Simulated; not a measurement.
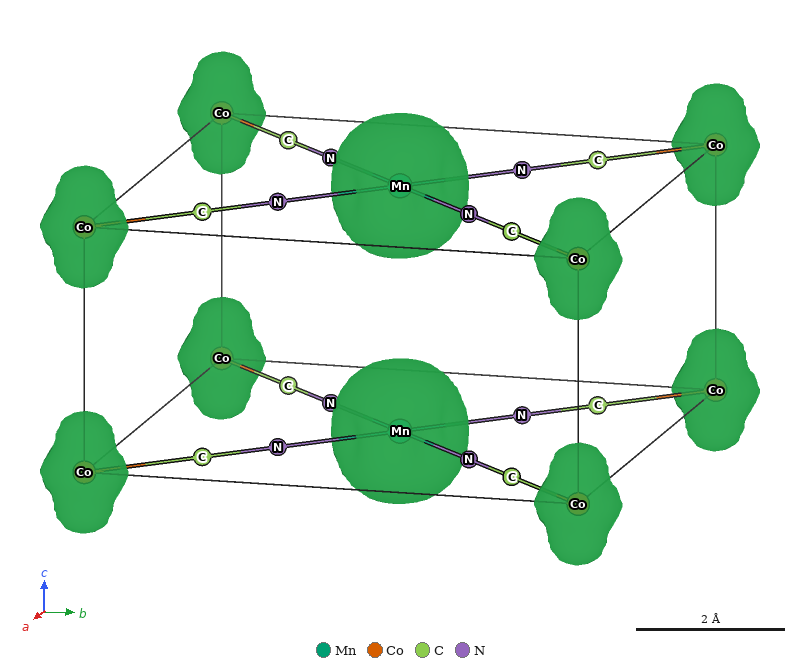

*MnCoC$_{4}$N$_{4}$. Isosurface of the spin density (up minus down) at +0.15 e/Å³ (green), seen slightly off an axis. Sticks mark near contacts.*

Space group P4/mmm; a structure generated by program, which may or may not match a known phase; spin-polarised.

The calculation used DFT PBE, scalar-relativistic, plane waves, PAW.

Core electrons are frozen (PAW), and the valence fields are smoothed inside the atomic spheres.

```yaml
crystal:
  lattice:
    - [6.94465, 0.00000, 0.00000]
    - [0.00000, 6.94465, 0.00000]
    - [0.00000, 0.00000, 3.41569]
  atoms:
    - { symbol: Mn, position: [0.50000, 0.50000, 0.00000] }
    - { symbol: Co, position: [0.00000, 0.00000, 0.00000] }
    - { symbol: C, position: [0.18688, 0.81312, 0.00000] }
    - { symbol: C, position: [0.81312, 0.18688, 0.00000] }
    - { symbol: C, position: [0.18688, 0.18688, 0.00000] }
    - { symbol: C, position: [0.81312, 0.81312, 0.00000] }
    - { symbol: N, position: [0.30651, 0.69349, 0.00000] }
    - { symbol: N, position: [0.69349, 0.30651, 0.00000] }
    - { symbol: N, position: [0.30651, 0.30651, 0.00000] }
    - { symbol: N, position: [0.69349, 0.69349, 0.00000] }
```

### Describe the spin distribution.

The largest spin moments sit on Mn: +2.7 μB in one cell of 10 atoms, with smaller moments on other sites: Co (up to +0.60 μB): parallel main moments (a ferromagnetic arrangement) in this solution. The cell of the calculation (10 atoms) carries 4.0 μB of net spin moment.

Cost: the PBE cell relaxation behind this (10 atoms in its input) took 7.8 min (wall time) on one thread of Intel Xeon Platinum 8259CL (Skylake/Cascade Lake), with a peak memory of 1 GiB. Command: `dft run input.yaml --threads 1 --pin off --max-ram 2560MiB --backend cpu --events-out ev --progress --plain --runs-dir out`. The host was shared, so the time is rough. The program was a development build.
